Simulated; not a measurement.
# An S vacancy in zincblende ZnS, 63 atoms, charge +2

Wanted: path and barrier of the jump (PBEsol and HSE06).

All numbers are computed with an electronic-structure code (PAW, plane waves).

### 1 The system as built

63 atoms (32 Zn, 31 S); a = 10.713 Å, b = 10.713 Å, c = 10.713 Å, α = 90.00°, β = 90.00°, γ = 90.00°. All atoms were shaken off their sites by about 0.02 Å along each axis. Defect site 1: (0.625, 0.625, 0.625).

Steps to follow: (2) PBEsol relaxation at the single k point (¼, ¼, ¼), on 1 × NVIDIA GB200 with 8 threads of Arm Neoverse-V2; (3) HSE06 single point at the single k point (¼, ¼, ¼), on 1 × NVIDIA GB200 with 8 threads of Arm Neoverse-V2; (4) PBEsol band at the single k point (¼, ¼, ¼), on 1 × NVIDIA GB200 with 8 threads of Arm Neoverse-V2; (5) HSE06 single point at the single k point (¼, ¼, ¼), on 1 × NVIDIA GB200 with 8 threads of Arm Neoverse-V2.

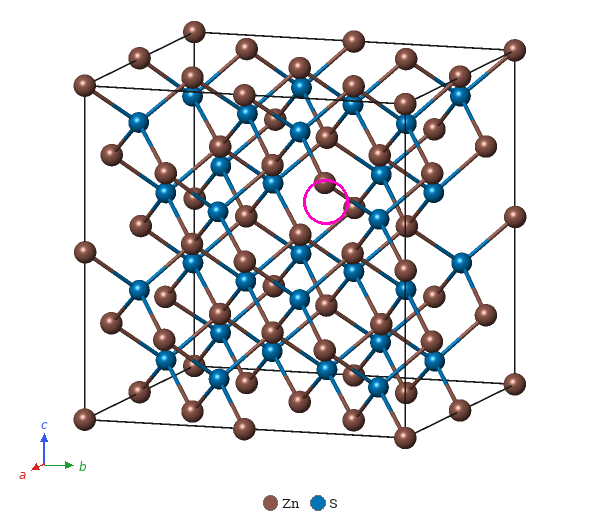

Start, viewed slightly off an axis; zinc brown, sulfur blue. Rings mark the defect. Atoms on faces are repeated.

### 2 Relaxing the atoms with PBEsol

Contents of in.yaml:

```yaml
crystal:
  lattice:
    - [10.712536, 0.000000, 0.000000]
    - [0.000000, 10.712536, 0.000000]
    - [0.000000, 0.000000, 10.712536]
  atoms:
    - { symbol: Zn, position: [0.000534, 0.000616, 0.000125] }
    - { symbol: Zn, position: [0.000961, 0.002003, 0.501363] }
    - { symbol: Zn, position: [0.000849, 0.498626, 0.999042] }
    - { symbol: Zn, position: [0.998277, 0.499339, 0.500173] }
    - { symbol: Zn, position: [0.498242, 0.999876, 0.001570] }
    - { symbol: Zn, position: [0.498791, 0.003939, 0.499346] }
    - { symbol: Zn, position: [0.499652, 0.499997, 0.000009] }
    - { symbol: Zn, position: [0.500199, 0.502367, 0.500810] }
    - { symbol: Zn, position: [0.250821, 0.249611, 0.003047] }
    - { symbol: Zn, position: [0.250281, 0.247932, 0.501794] }
    - { symbol: Zn, position: [0.253388, 0.748016, 0.000872] }
    - { symbol: Zn, position: [0.253533, 0.750366, 0.500318] }
    - { symbol: Zn, position: [0.750144, 0.251137, 0.997946] }
    - { symbol: Zn, position: [0.749466, 0.249467, 0.499500] }
    - { symbol: Zn, position: [0.748552, 0.753365, 0.999116] }
    - { symbol: Zn, position: [0.751656, 0.751127, 0.499098] }
    - { symbol: Zn, position: [0.257031, 0.998081, 0.247978] }
    - { symbol: Zn, position: [0.249676, 0.995757, 0.751969] }
    - { symbol: Zn, position: [0.252371, 0.498957, 0.248942] }
    - { symbol: Zn, position: [0.246979, 0.498544, 0.750617] }
    - { symbol: Zn, position: [0.751742, 0.998616, 0.248625] }
    - { symbol: Zn, position: [0.752730, 0.999978, 0.752446] }
    - { symbol: Zn, position: [0.751482, 0.501321, 0.248310] }
    - { symbol: Zn, position: [0.750287, 0.500884, 0.749334] }
    - { symbol: Zn, position: [0.999237, 0.248281, 0.252308] }
    - { symbol: Zn, position: [0.997462, 0.252378, 0.751182] }
    - { symbol: Zn, position: [0.000630, 0.749421, 0.248405] }
    - { symbol: Zn, position: [0.999353, 0.749339, 0.749661] }
    - { symbol: Zn, position: [0.502444, 0.252337, 0.250292] }
    - { symbol: Zn, position: [0.499699, 0.252058, 0.750789] }
    - { symbol: Zn, position: [0.500375, 0.754917, 0.247062] }
    - { symbol: Zn, position: [0.502959, 0.750894, 0.752795] }
    - { symbol: S, position: [0.121832, 0.123903, 0.125737] }
    - { symbol: S, position: [0.127031, 0.126704, 0.625640] }
    - { symbol: S, position: [0.126040, 0.624520, 0.124942] }
    - { symbol: S, position: [0.122992, 0.625706, 0.627134] }
    - { symbol: S, position: [0.626270, 0.126275, 0.124629] }
    - { symbol: S, position: [0.625599, 0.125343, 0.625588] }
    - { symbol: S, position: [0.627239, 0.628590, 0.123914] }
    - { symbol: S, position: [0.377931, 0.372591, 0.124240] }
    - { symbol: S, position: [0.374807, 0.374124, 0.627895] }
    - { symbol: S, position: [0.374833, 0.878341, 0.122969] }
    - { symbol: S, position: [0.377618, 0.876623, 0.627984] }
    - { symbol: S, position: [0.873530, 0.376238, 0.121838] }
    - { symbol: S, position: [0.875708, 0.373785, 0.622911] }
    - { symbol: S, position: [0.875915, 0.874328, 0.124935] }
    - { symbol: S, position: [0.874835, 0.875661, 0.628165] }
    - { symbol: S, position: [0.375569, 0.124561, 0.375743] }
    - { symbol: S, position: [0.375162, 0.123116, 0.874738] }
    - { symbol: S, position: [0.373113, 0.625861, 0.376803] }
    - { symbol: S, position: [0.373740, 0.623229, 0.876296] }
    - { symbol: S, position: [0.873107, 0.127506, 0.374155] }
    - { symbol: S, position: [0.875670, 0.126161, 0.876877] }
    - { symbol: S, position: [0.875220, 0.628198, 0.374020] }
    - { symbol: S, position: [0.875269, 0.629682, 0.875747] }
    - { symbol: S, position: [0.125640, 0.376160, 0.376637] }
    - { symbol: S, position: [0.122611, 0.376677, 0.873835] }
    - { symbol: S, position: [0.123635, 0.876900, 0.376410] }
    - { symbol: S, position: [0.125721, 0.873687, 0.876198] }
    - { symbol: S, position: [0.626630, 0.375461, 0.374885] }
    - { symbol: S, position: [0.620830, 0.378229, 0.875611] }
    - { symbol: S, position: [0.622799, 0.873589, 0.376412] }
    - { symbol: S, position: [0.625819, 0.875973, 0.874146] }
  symmetry: { detect: false }
kpoints:
  mp_grid: { grid: [1, 1, 1], shift: [0.25, 0.25, 0.25] }
hamiltonian:
  xc: pbesol
total_charge: 2
scf:
  occupations: { method: fermi_dirac, width: 0.01 }
relax:
  f_tol: 0.03
  max_steps: 80
  escape_saddle: false
  adjacent_minimum: "off"
output:
  forces: true
  eigenvalues: true
  populations: true
  charged_corrections: { epsilon: 8.3 }
```

Run with:

```bash
$ dft run in.yaml --threads 8 --pin off --max-ram 118750MiB --runs-dir r --events-out ev --progress --plain --backend cuda --devices 0, --max-vram 170GiB
```

The log of this run was not kept. Its report gave:

```
                           item             value
                    plane waves             23871
                       k points                 1
                          bands               347
                      electrons               568
SCF iterations of the last step                 8
               free energy (eV)      -132483.8003
        E at zero smearing (eV)      -132483.8003
              Fermi energy (eV)             7.083
           largest force (eV/Å)  0.012 on atom 20
             monopole term (eV)             0.919
```

Wall time 4.5 s (1 × NVIDIA GB200 with 8 threads of Arm Neoverse-V2, shared host); peak host memory 1.9 GiB.

The walk:

```
accepted step  energy change (eV)  largest force component (eV/Å)  SCF cycles
            1               0.000                           1.042           9
            2              -1.118                           0.713           6
            3              -1.800                           0.271           8
            4              -1.965                           0.061           8
            5              -1.972                           0.011           8
```

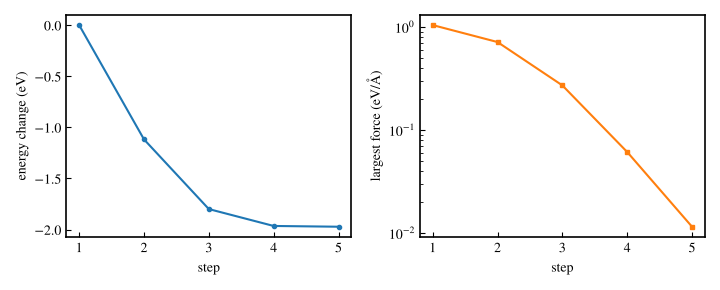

Energy and largest force component along the relaxation.

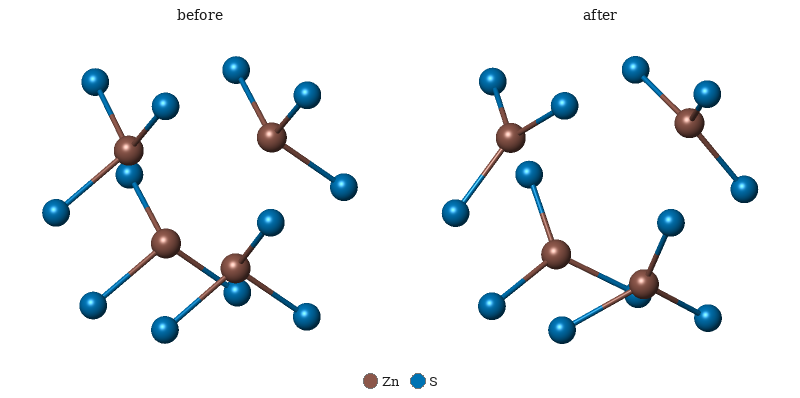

The atoms within about 4 Å of the defect, before and after.

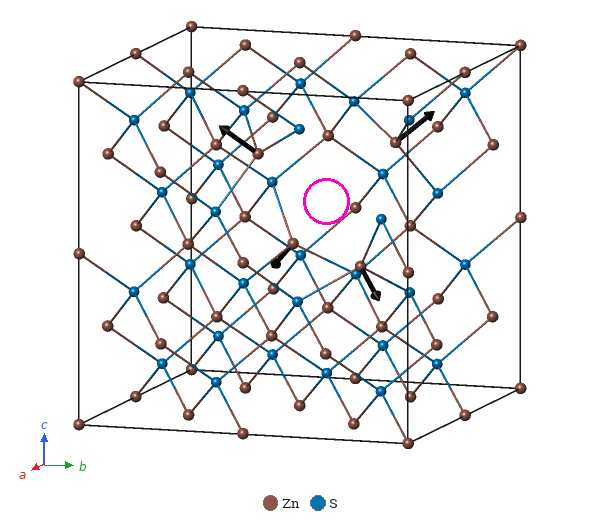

The relaxed cell; black arrows show the larger shifts of the atoms, drawn 3 times longer.

Distances from the vacant site:

```
atom  before (Å)  after (Å)  own shift (Å)
 Zn8       2.299      2.885          0.587
Zn24       2.312      2.891          0.579
Zn32       2.324      2.893          0.571
Zn16       2.342      2.894          0.552
```

Spacing of the frontier levels at the single k point (¼, ¼, ¼): 2.82 eV (5.672 to 8.487 eV).

### 3 HSE06 single point

Contents of in.yaml:

```yaml
crystal:
  lattice:
    - [10.712536, 0.000000, 0.000000]
    - [0.000000, 10.712536, 0.000000]
    - [0.000000, 0.000000, 10.712536]
  atoms:
    - { symbol: Zn, position: [0.000980, 0.001218, 0.000966] }
    - { symbol: Zn, position: [0.002359, 0.002588, 0.499469] }
    - { symbol: Zn, position: [0.002328, 0.499709, 0.002351] }
    - { symbol: Zn, position: [0.003591, 0.500819, 0.500567] }
    - { symbol: Zn, position: [0.499474, 0.002570, 0.002296] }
    - { symbol: Zn, position: [0.500585, 0.003852, 0.500562] }
    - { symbol: Zn, position: [0.500581, 0.500778, 0.003572] }
    - { symbol: Zn, position: [0.469415, 0.469697, 0.469418] }
    - { symbol: Zn, position: [0.249892, 0.250136, 0.000807] }
    - { symbol: Zn, position: [0.248292, 0.248486, 0.499422] }
    - { symbol: Zn, position: [0.248458, 0.751191, 0.002413] }
    - { symbol: Zn, position: [0.247023, 0.750305, 0.500571] }
    - { symbol: Zn, position: [0.750945, 0.248624, 0.002446] }
    - { symbol: Zn, position: [0.750068, 0.247248, 0.500595] }
    - { symbol: Zn, position: [0.750400, 0.750635, 0.003932] }
    - { symbol: Zn, position: [0.781209, 0.781419, 0.469768] }
    - { symbol: Zn, position: [0.249943, 0.001036, 0.249843] }
    - { symbol: Zn, position: [0.248407, 0.002698, 0.750969] }
    - { symbol: Zn, position: [0.248250, 0.499652, 0.248250] }
    - { symbol: Zn, position: [0.247041, 0.500799, 0.750035] }
    - { symbol: Zn, position: [0.750985, 0.002680, 0.248394] }
    - { symbol: Zn, position: [0.750389, 0.004175, 0.750407] }
    - { symbol: Zn, position: [0.750079, 0.500831, 0.246969] }
    - { symbol: Zn, position: [0.781197, 0.469991, 0.781169] }
    - { symbol: Zn, position: [0.000826, 0.250115, 0.249910] }
    - { symbol: Zn, position: [0.002441, 0.248656, 0.751013] }
    - { symbol: Zn, position: [0.002493, 0.751223, 0.248382] }
    - { symbol: Zn, position: [0.003985, 0.750642, 0.750413] }
    - { symbol: Zn, position: [0.499471, 0.248531, 0.248274] }
    - { symbol: Zn, position: [0.500603, 0.247250, 0.750068] }
    - { symbol: Zn, position: [0.500624, 0.750312, 0.247002] }
    - { symbol: Zn, position: [0.469765, 0.781419, 0.781171] }
    - { symbol: S, position: [0.125247, 0.125503, 0.125275] }
    - { symbol: S, position: [0.125123, 0.125396, 0.625166] }
    - { symbol: S, position: [0.125158, 0.625401, 0.125137] }
    - { symbol: S, position: [0.125045, 0.625432, 0.625174] }
    - { symbol: S, position: [0.625152, 0.125370, 0.125151] }
    - { symbol: S, position: [0.625180, 0.125294, 0.625191] }
    - { symbol: S, position: [0.625173, 0.625430, 0.125046] }
    - { symbol: S, position: [0.374958, 0.375177, 0.125262] }
    - { symbol: S, position: [0.373299, 0.373550, 0.627932] }
    - { symbol: S, position: [0.374982, 0.875529, 0.125021] }
    - { symbol: S, position: [0.373387, 0.876937, 0.622320] }
    - { symbol: S, position: [0.875283, 0.375192, 0.125013] }
    - { symbol: S, position: [0.876690, 0.373631, 0.622299] }
    - { symbol: S, position: [0.875563, 0.875791, 0.125595] }
    - { symbol: S, position: [0.877080, 0.877328, 0.628391] }
    - { symbol: S, position: [0.374977, 0.125468, 0.374955] }
    - { symbol: S, position: [0.374949, 0.125281, 0.875290] }
    - { symbol: S, position: [0.373294, 0.628210, 0.373312] }
    - { symbol: S, position: [0.373392, 0.622528, 0.876689] }
    - { symbol: S, position: [0.875275, 0.125254, 0.374968] }
    - { symbol: S, position: [0.875527, 0.125838, 0.875556] }
    - { symbol: S, position: [0.876708, 0.622569, 0.373348] }
    - { symbol: S, position: [0.877081, 0.628629, 0.877051] }
    - { symbol: S, position: [0.125219, 0.375185, 0.374969] }
    - { symbol: S, position: [0.125006, 0.375221, 0.875307] }
    - { symbol: S, position: [0.125047, 0.875563, 0.374970] }
    - { symbol: S, position: [0.125595, 0.875805, 0.875567] }
    - { symbol: S, position: [0.627983, 0.373607, 0.373334] }
    - { symbol: S, position: [0.622321, 0.373647, 0.876678] }
    - { symbol: S, position: [0.622337, 0.876912, 0.373429] }
    - { symbol: S, position: [0.628386, 0.877302, 0.877057] }
  symmetry: { detect: false }
kpoints:
  mp_grid: { grid: [1, 1, 1], shift: [0.25, 0.25, 0.25] }
hamiltonian:
  xc: hse06
total_charge: 2
scf:
  occupations: { method: fermi_dirac, width: 0.01 }
output:
  forces: true
  eigenvalues: true
  populations: true
  charged_corrections: { epsilon: 8.3 }
  eigenstates: { kpoints: [[0.25, 0.25, 0.25]], e_range: [-6.0, 6.0], localisation: true }
```

Run with:

```bash
$ dft run in.yaml --threads 8 --pin off --max-ram 118750MiB --runs-dir r --events-out ev --progress --plain --backend cuda --devices 0, --max-vram 170GiB
```

The log of this run was not kept. Its report gave:

```
                   item             value
            plane waves             23871
               k points                 1
                  bands               347
              electrons               568
         SCF iterations                22
   outer exchange loops                 2
       free energy (eV)      -134256.4953
E at zero smearing (eV)      -134256.4953
      Fermi energy (eV)             6.968
   largest force (eV/Å)  0.095 on atom 24
     monopole term (eV)             0.919
```

Wall time 21 s (1 × NVIDIA GB200 with 8 threads of Arm Neoverse-V2, shared host); peak host memory 4 GiB.

At the single k point (¼, ¼, ¼) the filled levels end at 5.025 eV and the empty ones begin at 8.905 eV, a spacing of 3.88 eV.

The states next to the gap (eigenstates.tsv), from the top filled level:

```
level (eV)  spin  filling  atoms sharing it  main element  its share  largest atom
     -0.55  both     2.00              35.0             S       0.74             –
     -0.38  both     2.00              31.9             S       0.77             –
     -0.38  both     2.00              31.9             S       0.77             –
     -0.34  both     2.00              38.9             S       0.77             –
      0.00  both     2.00              44.7             S       0.78             –
      0.00  both     2.00              44.7             S       0.78             –
      3.88  both     0.00              12.5            Zn       0.69   Zn32 (0.14)
      4.30  both     0.00              49.2            Zn       0.57             –
```

The largest force by HSE06 is only 0.09 eV/Å (on Zn24), so the positions lie close to this level's own in this cell.

### 4 The band

Edit in.yaml of step 3 so:

```diff
@@ -73,3 +73,3 @@
 hamiltonian:
-  xc: hse06
+  xc: pbesol
 total_charge: 2
@@ -77,7 +77,70 @@
   occupations: { method: fermi_dirac, width: 0.01 }
-output:
-  forces: true
-  eigenvalues: true
-  populations: true
-  charged_corrections: { epsilon: 8.3 }
-  eigenstates: { kpoints: [[0.25, 0.25, 0.25]], e_range: [-6.0, 6.0], localisation: true }
+neb:
+  images: 5
+  f_tol: 0.06
+  max_iterations: 90
+  relax_end_points: true
+  final_atoms:
+    - { symbol: Zn, position: [0.000980, 0.001218, 0.000966] }
+    - { symbol: Zn, position: [0.002359, 0.002588, 0.499469] }
+    - { symbol: Zn, position: [0.002328, 0.499709, 0.002351] }
+    - { symbol: Zn, position: [0.003591, 0.500819, 0.500567] }
+    - { symbol: Zn, position: [0.499474, 0.002570, 0.002296] }
+    - { symbol: Zn, position: [0.500585, 0.003852, 0.500562] }
+    - { symbol: Zn, position: [0.500581, 0.500778, 0.003572] }
+    - { symbol: Zn, position: [0.469415, 0.469697, 0.469418] }
+    - { symbol: Zn, position: [0.249892, 0.250136, 0.000807] }
+    - { symbol: Zn, position: [0.248292, 0.248486, 0.499422] }
+    - { symbol: Zn, position: [0.248458, 0.751191, 0.002413] }
+    - { symbol: Zn, position: [0.247023, 0.750305, 0.500571] }
+    - { symbol: Zn, position: [0.750945, 0.248624, 0.002446] }
+    - { symbol: Zn, position: [0.750068, 0.247248, 0.500595] }
+    - { symbol: Zn, position: [0.750400, 0.750635, 0.003932] }
+    - { symbol: Zn, position: [0.781209, 0.781419, 0.469768] }
+    - { symbol: Zn, position: [0.249943, 0.001036, 0.249843] }
+    - { symbol: Zn, position: [0.248407, 0.002698, 0.750969] }
+    - { symbol: Zn, position: [0.248250, 0.499652, 0.248250] }
+    - { symbol: Zn, position: [0.247041, 0.500799, 0.750035] }
+    - { symbol: Zn, position: [0.750985, 0.002680, 0.248394] }
+    - { symbol: Zn, position: [0.750389, 0.004175, 0.750407] }
+    - { symbol: Zn, position: [0.750079, 0.500831, 0.246969] }
+    - { symbol: Zn, position: [0.781197, 0.469991, 0.781169] }
+    - { symbol: Zn, position: [0.000826, 0.250115, 0.249910] }
+    - { symbol: Zn, position: [0.002441, 0.248656, 0.751013] }
+    - { symbol: Zn, position: [0.002493, 0.751223, 0.248382] }
+    - { symbol: Zn, position: [0.003985, 0.750642, 0.750413] }
+    - { symbol: Zn, position: [0.499471, 0.248531, 0.248274] }
+    - { symbol: Zn, position: [0.500603, 0.247250, 0.750068] }
+    - { symbol: Zn, position: [0.500624, 0.750312, 0.247002] }
+    - { symbol: Zn, position: [0.469765, 0.781419, 0.781171] }
+    - { symbol: S, position: [0.125247, 0.125503, 0.125275] }
+    - { symbol: S, position: [0.125123, 0.125396, 0.625166] }
+    - { symbol: S, position: [0.125158, 0.625401, 0.125137] }
+    - { symbol: S, position: [0.125045, 0.625432, 0.625174] }
+    - { symbol: S, position: [0.625152, 0.125370, 0.125151] }
+    - { symbol: S, position: [0.625180, 0.125294, 0.625191] }
+    - { symbol: S, position: [0.625173, 0.625430, 0.125046] }
+    - { symbol: S, position: [0.374958, 0.375177, 0.125262] }
+    - { symbol: S, position: [0.373299, 0.373550, 0.627932] }
+    - { symbol: S, position: [0.374982, 0.875529, 0.125021] }
+    - { symbol: S, position: [0.373387, 0.876937, 0.622320] }
+    - { symbol: S, position: [0.875283, 0.375192, 0.125013] }
+    - { symbol: S, position: [0.876690, 0.373631, 0.622299] }
+    - { symbol: S, position: [0.875563, 0.875791, 0.125595] }
+    - { symbol: S, position: [0.877080, 0.877328, 0.628391] }
+    - { symbol: S, position: [0.374977, 0.125468, 0.374955] }
+    - { symbol: S, position: [0.374949, 0.125281, 0.875290] }
+    - { symbol: S, position: [0.373294, 0.628210, 0.373312] }
+    - { symbol: S, position: [0.373392, 0.622528, 0.876689] }
+    - { symbol: S, position: [0.875275, 0.125254, 0.374968] }
+    - { symbol: S, position: [0.875527, 0.125838, 0.875556] }
+    - { symbol: S, position: [0.876708, 0.622569, 0.373348] }
+    - { symbol: S, position: [0.877081, 0.628629, 0.877051] }
+    - { symbol: S, position: [0.125219, 0.375185, 0.374969] }
+    - { symbol: S, position: [0.125006, 0.375221, 0.875307] }
+    - { symbol: S, position: [0.125047, 0.875563, 0.374970] }
+    - { symbol: S, position: [0.125595, 0.875805, 0.875567] }
+    - { symbol: S, position: [0.627983, 0.373607, 0.373334] }
+    - { symbol: S, position: [0.625000, 0.625000, 0.625000] }
+    - { symbol: S, position: [0.622337, 0.876912, 0.373429] }
+    - { symbol: S, position: [0.628386, 0.877302, 0.877057] }
```

Run with:

```bash
$ dft run in.yaml --threads 8 --pin off --max-ram 118750MiB --runs-dir r --events-out ev --progress --plain --backend cuda --devices 0, --max-vram 170GiB
```

The log of this run was not kept. Its report gave:

```
                           item             value
                    plane waves             23871
                       k points                 1
                          bands               347
                      electrons               568
SCF iterations of the last step                 6
               free energy (eV)      -132482.0725
        E at zero smearing (eV)      -132482.0725
              Fermi energy (eV)             7.017
           largest force (eV/Å)  0.016 on atom 61
```

Run time: 44 s. Hardware: 1 × NVIDIA GB200 with 8 threads of Arm Neoverse-V2, shared host; peak host memory 2.6 GiB.

The converged band, image by image:

```
image  path (Å)  energy (eV)  S61: x      y  z (Å)
    0      0.00        0.000   6.667  4.003  9.391
    1      0.85        0.687   6.508  4.435  8.964
    2      1.71        1.310   6.270  4.918  8.456
    3      2.54        1.728   6.216  5.242  7.915
    4      3.40        1.291   6.280  5.798  7.582
    5      4.24        0.670   6.515  6.299  7.105
    6      5.09        0.000   6.666  6.717  6.678
```

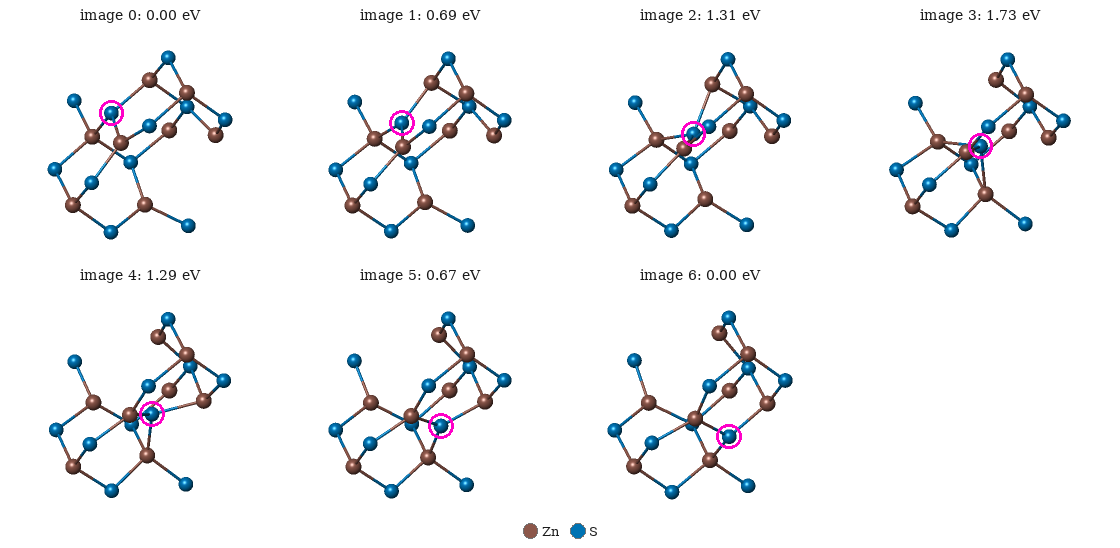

The atoms about the path in each image; S61 is ringed.

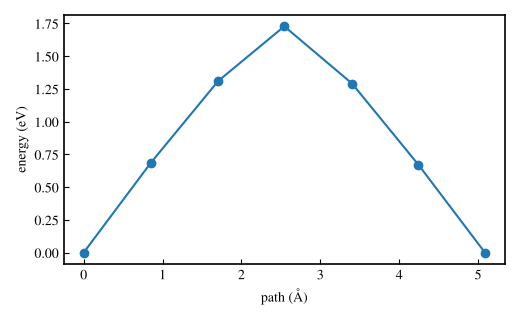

Energy along the path.

At the highest image the nearest atoms to S61 are Zn24 at 2.20 Å, Zn8 at 2.50 Å, Zn30 at 2.50 Å, Zn32 at 3.07 Å, Zn7 at 3.07 Å.

The barrier read from these images is 1.73 eV, at the single k point (¼, ¼, ¼) in a cell of 63 atoms.

[end of part 1 of 2]
